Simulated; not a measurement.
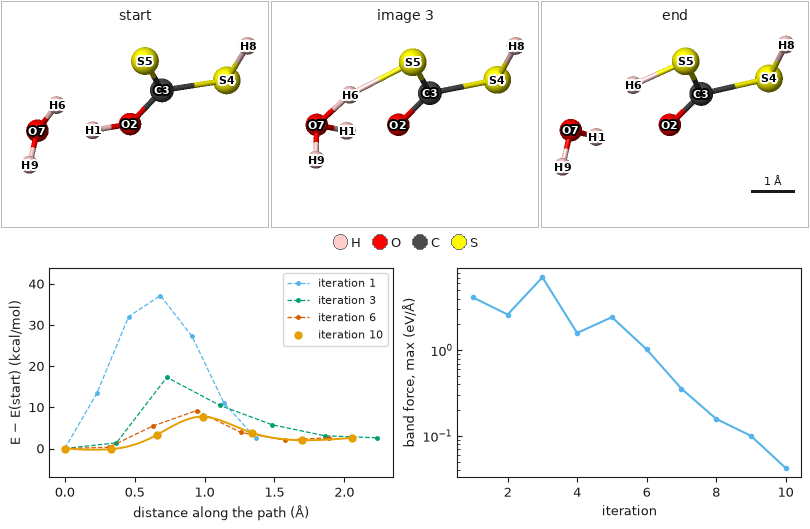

NEB run on CH₄O₂S₂. Images are numbered from 0 (start) to 6 (end). The plot follows the band through its iterations. A ball-and-stick model, seen from a free direction.

These are results of RKS PBE0-D4/def2-SVP, not measurements. Set-up: 5 movable images; climbing image.

How did the profile develop, and is the result final?

The run is converged, with reservations. The band converged in 10 iterations. The largest component of the band force went from 4.1 to 0.043 eV/Å. The climbing image converged on the top of the path. The largest force component is 0.34 eV/Å at the start and 0.34 eV/Å at the end; unless such forces sit on atoms held in place, that end is no minimum, and the barrier measured from it can be far off. The first iteration put the highest image at 37.2 kcal/mol. Relative to the start the highest point is image 3 at +7.7 kcal/mol and the end lies at +2.6 kcal/mol, but the profile dips to +2.0 kcal/mol at image 5 on the way, so an end point isn't at the bottom of its valley along this path.

The run behind this (9 atoms in its input) took 1.7 min on 4 threads of Arm Neoverse V1. The command was `dft run in.yaml --threads 4 --pin off --events-out ev --progress --plain --max-ram 9574MiB`. The host was shared, and the program was a development build.
